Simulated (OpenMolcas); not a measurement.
## Single-point calculation of HBr (charge +1) (part 1 of 2)

The run: single-point calculation of HBr, charge +1, multiplicity 2. Method and program: NEVPT2/cc-pVTZ (OpenMolcas 26.06).

The geometry is that of the parent species in another charge or spin state. The geometry comes from this level: PBE0-D4/def2-TZVP.

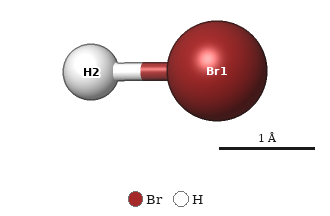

*The structure as given in the input (ball-and-stick view, seen at a tilt; atoms are numbered from 1 in the order of the input).*

Bond lengths as drawn: Br–H 1.42 Å.

### Key numbers

```csv
quantity,value
outcome,converged
total energy,−2572.850803 hartree
basis functions,57
hardware,"1 thread of Intel Xeon @ 2.50GHz (Skylake/Cascade Lake), 160 GiB of memory available, shared host"
wall time,3.9 s
peak memory,0.39 GiB
```

### The input
```
>>> EXPORT MOLCAS_PRINT=2
&GATEWAY
BASLIB=$CurrDir
COORD
2
bohr
Br    -1.13992059     0.41188471    -0.57646095
H      1.13992059    -0.41188471     0.57646095
BASIS=cc-pVTZ
GROUP=NoSym
&SEWARD
&RASSCF
FILEORB=$CurrDir/step2.RasOrb
SPIN=2
NACTEL=7 0 0
INACTIVE=14
RAS2=5
ORBLISTING=Few
&CASPT2
PC-NEVPT2
FROZEN=9
```

Launched with:
```bash
export MOLCAS_MEM=1860
pymolcas step6.input > step6.log
```

### Output
```
--- Start Module: gateway ---

                                              &GATEWAY

                       available to each process: 1.9 GB of memory, 1 thread

 Basis Set     1 Label: BR.CC-PVTZ
 Basis set is read from library:.
 basistype.tbl is not found

 Basis Set     2 Label: H.CC-PVTZ
 Basis set is read from library:.
 basistype.tbl is not found

++    Symmetry information:
      ---------------------

                    Character Table for C1

                             E
                    a        1  x, y, xy, Rz, z, xz, Ry, yz, Rx, I
--

++    Basis set information:
      ----------------------

      Basis set label: BR.CC-PVTZ.........

      Electronic valence basis set:
      ------------------
      Associated Effective Charge  35.000000 au
      Associated Actual Charge     35.000000 au
      Nuclear Model: Point charge

      Shell  nPrim  nBasis  Cartesian Spherical Contaminant
         s      20       6        X
         p      13       5        X
         d       9       3                 X
         f       1       1                 X

      Basis set label: H.CC-PVTZ.........

      Electronic valence basis set:
      ------------------
      Associated Effective Charge   1.000000 au
      Associated Actual Charge      1.000000 au
      Nuclear Model: Point charge

      Shell  nPrim  nBasis  Cartesian Spherical Contaminant
         s       5       3        X
         p       2       2        X
         d       1       1                 X
--

++    Molecular structure info:
      -------------------------

                    ************************************************
                    **** Cartesian Coordinates / bohr, angstrom ****
                    ************************************************

     Center  Label                x              y              z                     x              y              z
        1      BR1             -1.139921       0.411885      -0.576461             -0.603220       0.217960      -0.305050
        2      H2               1.139921      -0.411885       0.576461              0.603220      -0.217960       0.305050
--

            Nuclear Potential Energy             13.03875004 au

--- Stop Module: gateway /rc=_RC_ALL_IS_WELL_ ---

--- Start Module: seward ---

                                              &SEWARD

                       available to each process: 1.9 GB of memory, 1 thread

               SEWARD will generate:
                  Multipole Moment integrals up to order  2
                  Kinetic Energy integrals
                  Nuclear Attraction integrals (point charge)
                  One-Electron Hamiltonian integrals
                  Velocity integrals
                  Orbital angular momentum around ( -1.1112   0.4015  -0.5619 )
                  Velocity quadrupole around ( -1.1112   0.4015  -0.5619 )
                  Two-Electron Repulsion integrals

                   Integrals are discarded if absolute value <: 1.00E-14
                   Integral cutoff threshold is set to       <: 1.00E-16

            Nuclear Potential Energy             13.03875004 au

      Basis set specifications :
      Symmetry species         a
      Basis functions           57

--- Stop Module: seward /rc=_RC_ALL_IS_WELL_ ---
--- Module seward spent 1 second ---

--- Start Module: rasscf ---

                                              &RASSCF

                       available to each process: 1.9 GB of memory, 1 thread

      Header of the ONEINT file:
      --------------------------

      OrdInt status: non-squared

      Cartesian coordinates in angstrom:
      -----------------------------------------------------
      No.  Label        X            Y            Z
      -----------------------------------------------------
       1   BR1       -0.60322000   0.21796000  -0.30505000
       2   H2         0.60322000  -0.21796000   0.30505000
      -----------------------------------------------------
      Nuclear repulsion energy =   13.03875004

++    Wave function specifications:
      -----------------------------

      Number of closed shell electrons          28
      Number of electrons in active shells       7
      Max number of holes in RAS1 space          0
      Max nr of electrons in RAS3 space          0
      Number of inactive orbitals               14
      Number of active orbitals                  5
      Number of secondary orbitals              38
      Spin quantum number                      0.5
      State symmetry                             1
--

++    Orbital specifications:
      -----------------------

      Symmetry species                           1
                                                 a
      Frozen orbitals                            0
      Inactive orbitals                         14
      Active orbitals                            5
      RAS1 orbitals                              0
      RAS2 orbitals                              5
      RAS3 orbitals                              0
      Secondary orbitals                        38
      Deleted orbitals                           0
      Number of basis functions                 57
--

++    CI expansion specifications:
      ----------------------------

      Number of CSFs                            40
      Number of determinants                    50
      Number of root(s) required                 1
      Root chosen for geometry opt.              1
      CI root used                               1

      highest root included in the CI            1
      max. size of the explicit Hamiltonian     40
--

++    Optimization specifications:
      ----------------------------

      RASSCF algorithm: Conventional
      Maximum number of macro iterations       200
      Maximum number of SX iterations          100
      Threshold for RASSCF energy            1.000E-08
      Threshold for max MO rotation          1.000E-01
      Threshold for max BLB element          1.000E-04
      Level shift parameter                  5.000E-01
      Make Quasi-Newton update
--

      The MO-coefficients are taken from the file:
      step2.RasOrb
      Title: RASSCF average (pseudo-natural) orbitals

      Total molecular charge    1.00

      ************************************************************************************************************************
      *                                            Wave function control section                                             *
      ************************************************************************************************************************

                                         RASSCF iterations: Energy and convergence statistics
                                         ----------------------------------------------------

          iter iter root      energy       change     param      element    value   shift minimum  type update hh:mm:ss
 Nr of preliminary CI iterations:   1
      Total energies have been shifted. Add                -2000.00 au
        1   1    3    1  -572.67038960    0.00E+00  -9.07E-06   16  29 1 -2.66E-06   0.00   0.00    SX    NO    0:00:00
        2   1    3    1  -572.67038960   -4.55E-11  -5.06E-06   16  29 1 -8.62E-07   0.00   0.00    SX    NO    0:00:00
        3   1    2    1  -572.67038960   -2.27E-12  -2.83E-06   16  29 1 -3.03E-07   0.00   0.00    SX    NO    0:00:00
        4   1    2    1  -572.67038960    9.09E-13   1.59E-06   16  29 1 -1.29E-07   0.00   0.00    SX    NO    0:00:00
      Convergence after  4 iterations
        5   1    2    1  -572.67038960   -1.36E-12   1.59E-06   16  26 1  6.68E-08   0.00   0.00    SX    NO    0:00:00

      ************************************************************************************************************************
                                                      Wave function printout:
                       occupation of active orbitals, and spin coupling of open shells (u,d: Spin up or down)
      ************************************************************************************************************************

      Note: transformation to natural orbitals
      has been made, which may change the order of the CSFs.

      printout of CI-coefficients larger than  0.05 for root  1
      energy=   -2572.670390
      conf/sym  11111     Coeff  Weight
             1  222u0  -0.99199 0.98405
            22  202u2  -0.11272 0.01271

      Natural orbitals and occupation numbers for root  1
      sym 1:   1.997245   1.973883   1.999597   1.000000   0.029275

      ************************************************************************************************************************
      *                                                    Final results                                                     *
      ************************************************************************************************************************

++    Final optimization conditions:
      ------------------------------

      Average CI energy                           -2572.67038960
      RASSCF energy for state  1                  -2572.67038960
      Super-CI energy                                -0.00000000
      RASSCF energy change                           -0.00000000
      Max change in MO coefficients              -7.920E-07
      Max non-diagonal density matrix element     1.594E-06
      Maximum BLB matrix element                  6.679E-08
      (orbital pair  16,  26 in symmetry   1)
      Norm of electronic gradient            1.547E-07
--

      Final state energy(ies):
      ------------------------

::    RASSCF root number  1 Total energy:  -2572.67038960

++    Molecular orbitals:
      -------------------

      Pseudonatural active orbitals and approximate occupation numbers

      Molecular orbitals for symmetry species 1: a

      Orbital                 1         2         3         4         5         6         7         8         9        10
      Energy          -490.4313  -65.5695  -58.9247  -58.9236  -58.9223  -10.2416   -7.8523   -7.8486   -7.8399   -3.5974
      Occ. No.           2.0000    2.0000    2.0000    2.0000    2.0000    2.0000    2.0000    2.0000    2.0000    2.0000

     1 BR1    1s         1.0000    0.0000    0.0000   -0.0000    0.0000    0.0000   -0.0000    0.0001    0.0000   -0.0002
     2 BR1    1s         0.0000    1.0000    0.0000   -0.0007    0.0000    0.0002   -0.0000    0.0009    0.0000   -0.0015
     3 BR1    1s         0.0000    0.0000    0.0000    0.0001    0.0000   -0.9993   -0.0000    0.0070    0.0000   -0.0054
     4 BR1    1s        -0.0000    0.0000   -0.0000   -0.0001   -0.0000   -0.0005   -0.0000   -0.0032   -0.0000    0.0051
     5 BR1    1s        -0.0000    0.0007    0.0000   -0.0003    0.0000    0.0064    0.0000    0.0090    0.0000   -0.0281
     6 BR1    1s        -0.0000   -0.0000   -0.0000   -0.0000   -0.0000   -0.0008    0.0000   -0.0018   -0.0000    0.0043
     7 BR1    2px        0.0000    0.0006   -0.4928    0.8493    0.1892    0.0001    0.0001    0.0001    0.0000   -0.0001
     8 BR1    2px       -0.0000    0.0001   -0.0000    0.0000   -0.0000   -0.0026   -0.4921   -0.8485    0.1894    0.0009
     9 BR1    2px        0.0000   -0.0000    0.0000   -0.0000    0.0000   -0.0012   -0.0012   -0.0012   -0.0005    0.0018
    10 BR1    2px        0.0000   -0.0001   -0.0000    0.0000    0.0001   -0.0005    0.0013   -0.0007   -0.0031   -0.0018
    11 BR1    2px       -0.0000    0.0000    0.0000   -0.0000   -0.0000   -0.0004   -0.0004   -0.0002    0.0002    0.0016
    12 BR1    2py       -0.0000   -0.0002   -0.1693   -0.3069    0.9366   -0.0000    0.0000   -0.0000    0.0002    0.0000
    13 BR1    2py        0.0000   -0.0000   -0.0000   -0.0000   -0.0001    0.0009   -0.1690    0.3066    0.9376   -0.0003
    14 BR1    2py       -0.0000    0.0000    0.0000    0.0000    0.0000    0.0004   -0.0004    0.0004   -0.0023   -0.0006
    15 BR1    2py       -0.0000    0.0000   -0.0000   -0.0000    0.0003    0.0002    0.0005    0.0002   -0.0153    0.0007
    16 BR1    2py        0.0000   -0.0000    0.0000    0.0000   -0.0000    0.0002   -0.0001    0.0001    0.0008   -0.0006
    17 BR1    2pz        0.0000    0.0003    0.8535    0.4295    0.2950    0.0001   -0.0002    0.0000    0.0001   -0.0000
    18 BR1    2pz       -0.0000    0.0000    0.0001    0.0000   -0.0000   -0.0013    0.8523   -0.4291    0.2953    0.0005
    19 BR1    2pz        0.0000   -0.0000   -0.0000   -0.0000    0.0000   -0.0006    0.0021   -0.0006   -0.0007    0.0009
    20 BR1    2pz        0.0000   -0.0000    0.0000    0.0000    0.0001   -0.0002   -0.0023   -0.0003   -0.0048   -0.0009
    21 BR1    2pz       -0.0000    0.0000   -0.0000   -0.0000   -0.0000   -0.0002    0.0007   -0.0001    0.0003    0.0008
    22 BR1    3d2-      -0.0000   -0.0000    0.0000   -0.0000    0.0001    0.0002    0.0000    0.0012    0.0005    0.3265
    23 BR1    3d2-       0.0000    0.0000   -0.0000    0.0000   -0.0000    0.0001    0.0000    0.0000    0.0000    0.0002
    24 BR1    3d2-      -0.0000    0.0000    0.0000   -0.0000    0.0000   -0.0001   -0.0000   -0.0001   -0.0003    0.0004
    25 BR1    3d1-      -0.0000   -0.0000   -0.0000   -0.0000    0.0000    0.0006   -0.0007    0.0005    0.0002   -0.0389
    26 BR1    3d1-       0.0000    0.0000    0.0000    0.0000   -0.0000    0.0001   -0.0001    0.0000    0.0000    0.0002
    27 BR1    3d1-      -0.0000   -0.0000   -0.0000   -0.0000    0.0000   -0.0001    0.0001   -0.0000   -0.0001    0.0002
    28 BR1    3d0        0.0000    0.0000    0.0000   -0.0000    0.0000   -0.0007    0.0013    0.0008    0.0001    0.4905
    29 BR1    3d0       -0.0000   -0.0000   -0.0000    0.0000   -0.0000   -0.0001    0.0001    0.0000    0.0000   -0.0001
    30 BR1    3d0        0.0000    0.0000    0.0000   -0.0000    0.0000    0.0001   -0.0002   -0.0001   -0.0001    0.0003
    31 BR1    3d1+       0.0000   -0.0000    0.0000    0.0000    0.0000    0.0005    0.0011   -0.0019    0.0002   -0.7892
    32 BR1    3d1+       0.0000    0.0000   -0.0000   -0.0000   -0.0000    0.0000    0.0001   -0.0000    0.0000   -0.0001
    33 BR1    3d1+       0.0000   -0.0000    0.0000    0.0000    0.0000    0.0000   -0.0001    0.0002   -0.0001   -0.0007
    34 BR1    3d2+       0.0000    0.0000   -0.0000    0.0000    0.0000   -0.0008   -0.0010   -0.0013    0.0003   -0.1661
    35 BR1    3d2+      -0.0000   -0.0000    0.0000   -0.0000   -0.0000   -0.0002   -0.0001   -0.0000    0.0000   -0.0003
    36 BR1    3d2+       0.0000    0.0000   -0.0000    0.0000    0.0000    0.0002    0.0001    0.0001   -0.0002   -0.0005
    37 BR1    4f3-      -0.0000    0.0000    0.0000    0.0000    0.0000   -0.0000   -0.0000    0.0001    0.0001    0.0007
    38 BR1    4f2-      -0.0000    0.0000   -0.0000    0.0000   -0.0000   -0.0000    0.0000    0.0001   -0.0000    0.0006
    39 BR1    4f1-      -0.0000    0.0000   -0.0000   -0.0000    0.0000    0.0000   -0.0001    0.0001    0.0001   -0.0002
    40 BR1    4f0       -0.0000    0.0000    0.0000    0.0000    0.0000   -0.0000    0.0001   -0.0000    0.0001    0.0009
    41 BR1    4f1+      -0.0000    0.0000    0.0000    0.0000    0.0000   -0.0000   -0.0001   -0.0000    0.0000    0.0001
    42 BR1    4f2+       0.0000   -0.0000    0.0000   -0.0000    0.0000    0.0000    0.0001   -0.0000    0.0001   -0.0009
    43 BR1    4f3+       0.0000   -0.0000   -0.0000   -0.0000    0.0000   -0.0000   -0.0001   -0.0001    0.0000   -0.0003
    44 H2     1s        -0.0000   -0.0000    0.0000    0.0000    0.0000   -0.0006   -0.0000   -0.0007    0.0000    0.0063
    45 H2     1s        -0.0000    0.0000   -0.0000   -0.0001   -0.0000   -0.0011    0.0000   -0.0028   -0.0000   -0.0124
    46 H2     1s         0.0000   -0.0000    0.0000    0.0001    0.0000    0.0008   -0.0000    0.0015    0.0000    0.0046
    47 H2     2px        0.0000   -0.0000    0.0000   -0.0000    0.0000   -0.0000   -0.0000   -0.0001   -0.0000    0.0004
    48 H2     2px        0.0000   -0.0000    0.0000   -0.0000    0.0000    0.0002   -0.0001    0.0005   -0.0001   -0.0007
    49 H2     2py       -0.0000    0.0000    0.0000    0.0000    0.0000    0.0000   -0.0000    0.0000   -0.0001   -0.0002
    50 H2     2py       -0.0000    0.0000    0.0000    0.0000    0.0000   -0.0001   -0.0000   -0.0002   -0.0003    0.0002
    51 H2     2pz        0.0000   -0.0000   -0.0000   -0.0000    0.0000   -0.0000    0.0000   -0.0001   -0.0000    0.0002
    52 H2     2pz        0.0000   -0.0000   -0.0000   -0.0000    0.0000    0.0001    0.0002    0.0002   -0.0001   -0.0003
    53 H2     3d2-      -0.0000   -0.0000   -0.0000   -0.0000   -0.0000   -0.0000    0.0000   -0.0000    0.0001    0.0001
    54 H2     3d1-      -0.0000   -0.0000    0.0000   -0.0000   -0.0000   -0.0000   -0.0000   -0.0000    0.0000    0.0000
    55 H2     3d0       -0.0000   -0.0000   -0.0000   -0.0000   -0.0000   -0.0000    0.0000   -0.0000    0.0000    0.0000
    56 H2     3d1+       0.0000    0.0000   -0.0000    0.0000   -0.0000    0.0001    0.0000    0.0001    0.0000   -0.0001
    57 H2     3d2+       0.0000    0.0000    0.0000    0.0000   -0.0000    0.0000   -0.0000    0.0001    0.0001   -0.0001

      Orbital                11        12        13        14        15        16        17        18        19        20
      Energy            -3.5973   -3.5883   -3.5802   -3.5723   -1.3467   -0.9383   -0.7880   -0.5987    0.0142   -0.0080
      Occ. No.           2.0000    2.0000    2.0000    2.0000    1.9972    1.9739    1.9996    1.0000    0.0293    0.0000
```
